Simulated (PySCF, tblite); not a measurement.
# F₂GeH₄O, an adsorbate on a surface model (Ge site with back bonds [H], [H], [H]): NMR shifts, interaction energy, infrared bands, spin-spin couplings and electronic excitations, part 3 of 3

tblite 0.8.0 and PySCF 2.14.0. Atoms count from 0, parts from 1.

### Step 8. Spin-spin couplings: B3LYP/pcSseg-1+pcJ-1

The job: settings as JSON, then the geometry in Å.

```
{"job": {"kind": "j", "xc": "B3LYP", "basis": "pcJ-1"}, "charge": 0, "multiplicity": 1, "parts": [{"atoms": "0-5", "charge": 0, "multiplicity": 1}, {"atoms": "6-7", "charge": 0, "multiplicity": 1}]}
Ge    -0.484042    -0.104728     0.030857
O      1.228294     0.275695    -0.344513
H     -0.989819    -1.212061    -0.913107
H     -1.213538     1.219749    -0.209137
H     -0.604253    -0.563823     1.496429
H      1.835106    -0.458420    -0.219865
F      2.745003     3.085852     0.396829
F      3.728359     2.132732     0.538968
```

With the program's defaults for keys left out, this is: B3LYP/pcJ-1 Ge:pcSseg-1 indirect spin-spin coupling, non-relativistic, gas phase.

The program printed:

```text
coarse grid: 33088 points
cycle   1  E = -2353.8190081694  dE = -5.474e-01  |g| = 1.236e+00  |ddm| = 2.331e+00
cycle   2  E = -2353.3745638248  dE =  4.444e-01  |g| = 1.930e+00  |ddm| = 1.911e+00
cycle   3  E = -2353.9629089916  dE = -5.883e-01  |g| = 3.532e-01  |ddm| = 1.598e+00
cycle   4  E = -2353.9839652257  dE = -2.106e-02  |g| = 8.947e-02  |ddm| = 2.311e-01
cycle   5  E = -2353.9846420006  dE = -6.768e-04  |g| = 1.741e-02  |ddm| = 5.481e-02
cycle   6  E = -2353.9846826961  dE = -4.070e-05  |g| = 2.536e-03  |ddm| = 1.398e-02
cycle   7  E = -2353.9846835182  dE = -8.221e-07  |g| = 1.675e-03  |ddm| = 2.340e-03
final grid: 68944 points
cycle   8  E = -2353.9847236751  dE =  1.645e-06  |g| = 3.799e-03  |ddm| = 2.082e-03
cycle   9  E = -2353.9847145989  dE =  9.076e-06  |g| = 8.818e-03  |ddm| = 4.652e-03
cycle  10  E = -2353.9847257366  dE = -1.114e-05  |g| = 1.723e-04  |ddm| = 3.256e-03
cycle  11  E = -2353.9847257402  dE = -3.676e-09  |g| = 3.595e-05  |ddm| = 9.083e-05
cycle  12  E = -2353.9847257405  dE = -2.283e-10  |g| = 4.260e-06  |ddm| = 2.315e-05
converged SCF energy = -2353.9847257405

Indirect spin-spin couplings (Hz)
  i      j    bonds     total        FC       PSO       DSO        SD
  1 O    2 H    2     -1.454    -1.836    -0.163     0.435     0.110
  1 O    3 H    2    -18.477   -18.673    -0.169     0.297     0.068
  1 O    4 H    2     -1.138    -1.524    -0.158     0.432     0.111
  1 O    5 H    1    -76.678   -62.181   -12.854    -0.608    -1.035
  1 O    6 F   99     -1.519    -1.461     0.143    -0.139    -0.062
  1 O    7 F   99     -1.539    -1.571     0.227    -0.143    -0.053
  2 H    3 H    2     21.767    25.272     1.253    -4.812     0.055
  2 H    4 H    2     28.767    32.018     1.184    -4.495     0.060
  2 H    5 H    3     -2.292    -1.491     0.688    -1.506     0.018
  2 H    6 F   99     -1.007    -0.045     0.211    -1.200     0.027
  2 H    7 F   99     -0.571     0.157     0.365    -1.067    -0.025
  3 H    4 H    2     21.317    24.823     1.243    -4.803     0.055
  3 H    5 H    3      9.718    12.059     2.758    -5.094    -0.005
  3 H    6 F   99     -0.181     0.079    -0.978     0.497     0.220
  3 H    7 F   99      0.154     0.013     0.756    -0.395    -0.220
  4 H    5 H    3     -2.069    -1.339     0.606    -1.359     0.023
  4 H    6 F   99     -0.516    -0.010    -0.211    -0.340     0.045
  4 H    7 F   99     -0.297    -0.007     0.056    -0.297    -0.048
  5 H    6 F   99      0.447     0.141     1.407    -0.451    -0.649
  5 H    7 F   99     -0.934     0.043    -2.311     0.697     0.636
  6 F    7 F    1  13407.987  -144.244  8766.651     2.720  4782.861

== part 1 alone, relaxed ==
coarse grid: 22488 points
cycle   1  E = -2154.3212820140  dE = -6.276e-01  |g| = 1.207e+00  |ddm| = 2.015e+00
cycle   2  E = -2153.8723173725  dE =  4.490e-01  |g| = 1.923e+00  |ddm| = 1.902e+00
cycle   3  E = -2154.4596379365  dE = -5.873e-01  |g| = 3.314e-01  |ddm| = 1.584e+00
cycle   4  E = -2154.4780502483  dE = -1.841e-02  |g| = 8.625e-02  |ddm| = 2.202e-01
cycle   5  E = -2154.4786903404  dE = -6.401e-04  |g| = 1.309e-02  |ddm| = 5.203e-02
cycle   6  E = -2154.4787217812  dE = -3.144e-05  |g| = 2.060e-03  |ddm| = 1.377e-02
cycle   7  E = -2154.4787226803  dE = -8.991e-07  |g| = 1.983e-04  |ddm| = 2.345e-03
final grid: 45736 points
cycle   8  E = -2154.4786759098  dE = -1.550e-08  |g| = 1.734e-04  |ddm| = 5.317e-04
cycle   9  E = -2154.4786759106  dE = -8.181e-10  |g| = 2.099e-04  |ddm| = 3.398e-04
cycle  10  E = -2154.4786759163  dE = -5.718e-09  |g| = 2.764e-05  |ddm| = 1.479e-04
cycle  11  E = -2154.4786759164  dE = -1.282e-10  |g| = 1.167e-05  |ddm| = 2.423e-05
converged SCF energy = -2154.4786759164

Indirect spin-spin couplings (Hz)
  i      j    bonds     total        FC       PSO       DSO        SD
  1 O    2 H    2     -1.289    -1.677    -0.172     0.449     0.110
  1 O    3 H    2    -18.405   -18.608    -0.185     0.320     0.068
  1 O    4 H    2     -1.301    -1.688    -0.172     0.449     0.110
  1 O    5 H    1    -76.137   -61.618   -12.925    -0.564    -1.030
  2 H    3 H    2     21.496    25.012     1.293    -4.865     0.055
  2 H    4 H    2     28.656    31.916     1.217    -4.537     0.060
  2 H    5 H    3     -2.174    -1.399     0.711    -1.507     0.021
  3 H    4 H    2     21.519    25.034     1.293    -4.864     0.055
  3 H    5 H    3      9.600    11.980     2.837    -5.213    -0.004
  4 H    5 H    3     -2.184    -1.406     0.714    -1.513     0.021

== part 2 alone, relaxed ==
coarse grid: 2176 points
cycle   1  E = -199.4806815683  dE =  7.529e-02  |g| = 2.655e-01  |ddm| = 1.166e+00
cycle   2  E = -199.4868577141  dE = -6.176e-03  |g| = 1.300e-01  |ddm| = 1.418e-01
cycle   3  E = -199.4888607413  dE = -2.003e-03  |g| = 1.447e-02  |ddm| = 4.987e-02
cycle   4  E = -199.4888808109  dE = -2.007e-05  |g| = 7.145e-03  |ddm| = 8.777e-03
cycle   5  E = -199.4888867169  dE = -5.906e-06  |g| = 6.038e-05  |ddm| = 2.958e-03
final grid: 23208 points
cycle   6  E = -199.5057322299  dE = -6.229e-05  |g| = 1.434e-03  |ddm| = 2.742e-03
cycle   7  E = -199.5057322597  dE = -2.976e-08  |g| = 8.372e-04  |ddm| = 7.628e-04
cycle   8  E = -199.5057323357  dE = -7.604e-08  |g| = 2.203e-04  |ddm| = 4.386e-04
cycle   9  E = -199.5057323413  dE = -5.646e-09  |g| = 2.145e-05  |ddm| = 9.277e-05
cycle  10  E = -199.5057323414  dE = -5.497e-11  |g| = 6.401e-07  |ddm| = 7.882e-06
converged SCF energy = -199.5057323414

Indirect spin-spin couplings (Hz)
  i      j    bonds     total        FC       PSO       DSO        SD
  0 F    1 F    1  13497.803  -105.335  8794.118     2.408  4806.612
```

It took 37 s on 1 thread of Arm Neoverse V1, shared host; peak memory 0.83 GiB.

Beyond four bonds or across contacts, the largest of 1 Hz or more: O1–F7 -1.5 Hz, O1–F6 -1.5 Hz, H2–F6 -1.0 Hz.

Couplings of 1 Hz or more over one to four bonds, nine at most for each number (isotopes 19F, 1H, 17O):

| pair | bonds | J (Hz) | Fermi contact (Hz) | dihedral (°) |
| --- | --- | --- | --- | --- |
| F6–F7 | 1 | 13408.0 | -144.2 | – |
| O1–H5 | 1 | -76.7 | -62.2 | – |
| H2–H4 | 2 | 28.8 | 32.0 | – |
| H2–H3 | 2 | 21.8 | 25.3 | – |
| H3–H4 | 2 | 21.3 | 24.8 | – |
| O1–H3 | 2 | -18.5 | -18.7 | – |
| O1–H2 | 2 | -1.5 | -1.8 | – |
| O1–H4 | 2 | -1.1 | -1.5 | – |
| H3–H5 | 3 | 9.7 | 12.1 | 179 |
| H2–H5 | 3 | -2.3 | -1.5 | -62 |
| H4–H5 | 3 | -2.1 | -1.3 | 59 |

The response was solved for the nuclei of F, H, O alone, so couplings that need other nuclei can be missing.

Quadrupole couplings from the field gradients of the same density:

| atom | isotope | eQq/h (MHz) | η |
| --- | --- | --- | --- |
| Ge0 | 73Ge | -61.4 | 0.09 |
| O1 | 17O | -9.251 | 0.93 |

Against the parts alone, each relaxed by itself:

| pair | alone (Hz) | in the cluster | change (Hz) |
| --- | --- | --- | --- |
| F6–F7 | 13497.8 | 13408.0 | -89.8 |
| O1–H5 | -76.1 | -76.7 | -0.5 |
| H2–H3 | 21.5 | 21.8 | +0.3 |
| H3–H4 | 21.5 | 21.3 | -0.2 |
| O1–H2 | -1.3 | -1.5 | -0.2 |
| O1–H4 | -1.3 | -1.1 | +0.2 |

### Step 9. TDDFT and polarisability: CAM-B3LYP/def2-SVPD

The job: settings as JSON, then the geometry in Å.

```
{"job": {"kind": "uv", "xc": "CAM-B3LYP", "basis": "def2-SVPD", "nstates": 6, "ntriplets": 2}, "charge": 0, "multiplicity": 1, "parts": [{"atoms": "0-5", "charge": 0, "multiplicity": 1}, {"atoms": "6-7", "charge": 0, "multiplicity": 1}]}
Ge    -0.484042    -0.104728     0.030857
O      1.228294     0.275695    -0.344513
H     -0.989819    -1.212061    -0.913107
H     -1.213538     1.219749    -0.209137
H     -0.604253    -0.563823     1.496429
H      1.835106    -0.458420    -0.219865
F      2.745003     3.085852     0.396829
F      3.728359     2.132732     0.538968
```

With the program's defaults for keys left out, this is: TDDFT CAM-B3LYP/def2-SVPD, vertical, gas phase, core orbitals frozen in the response.

The program printed:

```text
coarse grid: 33088 points
cycle   1  E = -2353.6147609712  dE = -6.052e-01  |g| = 8.388e-01  |ddm| = 2.739e+00
cycle   2  E = -2353.4976653676  dE =  1.171e-01  |g| = 1.161e+00  |ddm| = 1.412e+00
cycle   3  E = -2353.7331105243  dE = -2.354e-01  |g| = 1.192e-01  |ddm| = 8.537e-01
cycle   4  E = -2353.7353594327  dE = -2.249e-03  |g| = 3.357e-02  |ddm| = 1.139e-01
cycle   5  E = -2353.7354866968  dE = -1.273e-04  |g| = 7.675e-03  |ddm| = 2.415e-02
cycle   6  E = -2353.7354934626  dE = -6.766e-06  |g| = 2.257e-03  |ddm| = 9.969e-03
final grid: 68944 points
cycle   7  E = -2353.7355146262  dE =  1.203e-06  |g| = 3.656e-03  |ddm| = 3.166e-03
cycle   8  E = -2353.7355101810  dE =  4.445e-06  |g| = 6.470e-03  |ddm| = 4.853e-03
cycle   9  E = -2353.7355166972  dE = -6.516e-06  |g| = 3.006e-04  |ddm| = 3.073e-03
cycle  10  E = -2353.7355167100  dE = -1.279e-08  |g| = 4.034e-05  |ddm| = 1.750e-04
cycle  11  E = -2353.7355167103  dE = -3.020e-10  |g| = 1.399e-05  |ddm| = 4.632e-05
converged SCF energy = -2353.7355167103

Static polarisability (au): isotropic 45.060, principal 42.062 44.980 48.138

Singlet excitations
state   eV       nm        f      main configurations
  1   4.8333    256.5   0.00003   H-4->L 0.99
  2   4.8513    255.6   0.00006   H-5->L 0.99
  3   5.3816    230.4   0.00008   H->L 0.96
  4   6.2615    198.0   0.00005   H-1->L 0.88, H-2->L 0.11
  5   6.7605    183.4   0.00794   H->L+1 0.93
  6   7.5243    164.8   0.00035   H-2->L 0.88, H-1->L 0.11

Triplet excitations (Tamm-Dancoff, eV): 3.3733 3.3912

== part 1 alone, relaxed ==
coarse grid: 22488 points
cycle   1  E = -2154.3135337811  dE = -6.525e-01  |g| = 7.830e-01  |ddm| = 2.336e+00
cycle   2  E = -2154.1848364476  dE =  1.287e-01  |g| = 1.150e+00  |ddm| = 1.362e+00
cycle   3  E = -2154.4184364240  dE = -2.336e-01  |g| = 8.464e-02  |ddm| = 8.159e-01
cycle   4  E = -2154.4194434660  dE = -1.007e-03  |g| = 3.259e-02  |ddm| = 9.721e-02
cycle   5  E = -2154.4195608309  dE = -1.174e-04  |g| = 2.945e-03  |ddm| = 2.161e-02
cycle   6  E = -2154.4195629283  dE = -2.097e-06  |g| = 4.517e-04  |ddm| = 6.190e-03
final grid: 45736 points
cycle   7  E = -2154.4195137063  dE = -5.580e-08  |g| = 3.938e-04  |ddm| = 1.333e-03
cycle   8  E = -2154.4195136849  dE =  2.144e-08  |g| = 5.348e-04  |ddm| = 7.807e-04
cycle   9  E = -2154.4195137365  dE = -5.165e-08  |g| = 3.666e-05  |ddm| = 3.614e-04
cycle  10  E = -2154.4195137368  dE = -2.265e-10  |g| = 1.243e-05  |ddm| = 4.099e-05
converged SCF energy = -2154.4195137368

Static polarisability (au): isotropic 37.067, principal 36.395 36.741 38.064

Singlet excitations
state   eV       nm        f      main configurations
  1   6.7524    183.6   0.00828   H->L 0.93
  2   7.7724    159.5   0.03109   H-1->L 0.91
  3   7.8964    157.0   0.04670   H->L+1 0.91
  4   8.5959    144.2   0.07011   H->L+2 0.61, H-3->L 0.22, H->L+4 0.08
  5   8.6732    143.0   0.01126   H->L+4 0.39, H->L+2 0.22, H-3->L 0.18
  6   8.6734    142.9   0.04895   H-1->L+1 0.67, H->L+4 0.08

Triplet excitations (Tamm-Dancoff, eV): 6.3310 7.2448

== part 2 alone, relaxed ==
coarse grid: 2176 points
cycle   1  E = -199.2798749959  dE =  4.266e-02  |g| = 3.018e-01  |ddm| = 1.378e+00
cycle   2  E = -199.2910872694  dE = -1.121e-02  |g| = 1.627e-01  |ddm| = 2.452e-01
cycle   3  E = -199.2946337225  dE = -3.546e-03  |g| = 2.356e-02  |ddm| = 8.217e-02
cycle   4  E = -199.2947146315  dE = -8.091e-05  |g| = 5.700e-03  |ddm| = 1.723e-02
cycle   5  E = -199.2947201100  dE = -5.479e-06  |g| = 3.164e-04  |ddm| = 3.806e-03
final grid: 23208 points
cycle   6  E = -199.3152876960  dE = -8.665e-07  |g| = 8.892e-04  |ddm| = 2.892e-03
cycle   7  E = -199.3152877569  dE = -6.082e-08  |g| = 6.892e-04  |ddm| = 1.007e-03
cycle   8  E = -199.3152878277  dE = -7.087e-08  |g| = 3.716e-05  |ddm| = 3.984e-04
cycle   9  E = -199.3152878279  dE = -1.953e-10  |g| = 7.801e-06  |ddm| = 3.139e-05
converged SCF energy = -199.3152878279

Static polarisability (au): isotropic 8.183, principal 6.217 6.217 12.116

Singlet excitations
state   eV       nm        f      main configurations
  1   4.8368    256.3   0.00005   H->L 0.98
  2   4.8368    256.3   0.00005   H-1->L 0.98
  3   8.7226    142.1   0.00000   H-2->L 0.98
  4   8.7226    142.1   0.00000   H-3->L 0.98
  5  12.8591     96.4   0.00000   H->L+2 0.94
  6  12.8591     96.4   0.00000   H-1->L+2 0.94

Triplet excitations (Tamm-Dancoff, eV): 3.3758 3.3758
```

It took 18 s on 1 thread of Arm Neoverse V1, shared host; peak memory 0.64 GiB.

Frontier orbitals and where they lie:

| orbital | eV | atoms |
| --- | --- | --- |
| HOMO−3 | -11.95 | O1 34 %, Ge0 31 %, H2 16 % |
| HOMO−2 | -11.84 | O1 44 %, Ge0 27 %, H3 21 % |
| HOMO−1 | -10.73 | O1 36 %, Ge0 28 %, H3 16 % |
| HOMO | -9.92 | O1 56 %, Ge0 18 %, H2 11 % |
| LUMO | -2.04 | F6 50 %, F7 50 % |
| LUMO+1 | 0.60 | Ge0 37 %, O1 24 %, H5 12 % |
| LUMO+2 | 0.98 | Ge0 57 %, H2 12 %, H4 12 % |

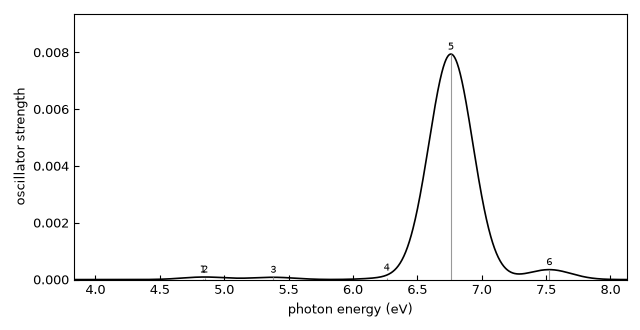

Absorption spectrum from the 6 singlet states computed; above the last one it falls off for lack of states. Lines are broadened to a width of 0.40 eV (Gaussian).

Ground-state properties from the same run:

| property | computed |
| --- | --- |
| dipole moment (D) | 1.64 |
| polarisability (Å³) | 6.68 |
| HOMO–LUMO gap (eV) | 7.88 |
| −ε(HOMO) (eV) | 9.92 |

What binding changes (parts relaxed alone, same level, their own basis):

| part | S1 alone (eV) | f | α alone (Å³) |
| --- | --- | --- | --- |
| 1 | 6.75 | 0.008 | 5.49 |
| 2 | 4.84 | 0.000 | 1.21 |

### Step 10. Comparing the runs

Energies in kcal/mol, with wall time:

| run | counterpoise | BSSE | electrostatic | Pauli | orbital | dispersion | time |
| --- | --- | --- | --- | --- | --- | --- | --- |
| wB97M-D3(BJ)/def2-TZVPD | -0.17 | 0.06 | -0.23 | 0.45 | -0.12 | -0.32 | 43 s |
| PBE0-D3(BJ)/def2-TZVPD | -0.28 | 0.06 | -0.17 | 0.25 | -0.14 | -0.29 | 21 s |

### Step 11. Results

The summary covers parts 1 to 3.

| quantity | value |
| --- | --- |
| binding energy (GFN2-xTB) | -0.74 kcal/mol |
| point group | C1 |
| rotational constants (main isotopes) | 13.78, 0.91, 0.87 GHz |
| shieldings of H, Ge, O, F (PBE0/pcSseg-2) | H4 26.0, H2 26.0, H3 26.3, H5 31.8, Ge0 1415.0, O1 340.0, F6 -153.9, F7 -135.9 ppm |
| largest proton shift on binding | H5, +0.09 ppm |
| interaction energy, counterpoise (wB97M-D3(BJ)/def2-TZVPD) | -0.17 kcal/mol |
| superposition error | 0.06 kcal/mol |
| binding energy (with deformation) | -0.17 kcal/mol |
| strongest single infrared mode (PBE0-D3(BJ)/def2-SVPD) | 2149 cm⁻¹ |
| largest coupling of the table (B3LYP/pcSseg-1+pcJ-1) | ¹J(F,F) F6–F7, 13408.0 Hz |
| lowest singlet (CAM-B3LYP/def2-SVPD) | 4.83 eV (257 nm), f = 0.000 |
| brightest single state of those computed | state 5, 6.76 eV, f = 0.008 |
| lowest triplet | 3.37 eV |
| range of the interaction energy over the runs of this table | -0.28 to -0.17 kcal/mol |

In the structure that the search hands on, at its xTB geometry, the leading contact, judged by the atoms' radii, is O1···F7 (at van der Waals distance, 2.93 Å). A later relaxation moves these distances. The start of the PBE0/def2-SVPD relaxation was shaken at random by about 0.01 Å, so part of the energy gained, and of the first lengths quoted, undoes that. The optimisation took 9 steps and gained 0.165 eV; among the close pairs (by a distance rule), Ge0–O1 changed most, from 1.716 to 1.794 Å. Hydrogens of an XH3 group are listed apart at this fixed geometry; free rotation makes them one line at their mean. On binding (GIAO PBE0/pcSseg-2 NMR shielding, non-relativistic, gas phase), H5 moves most among the protons, 0.09 ppm downfield. No mode is imaginary at PBE0-D3(BJ)/def2-SVPD; the softest lies at 20 cm⁻¹. Density functionals describe couplings to fluorine poorly, F–F couplings above all, so those rows are rough. The interaction energy runs from -0.28 (PBE0-D3(BJ)/def2-TZVPD) to -0.17 kcal/mol (wB97M-D3(BJ)/def2-TZVPD). Spin-orbit coupling is left out, which matters for shieldings and couplings at and beside the heavy atoms.
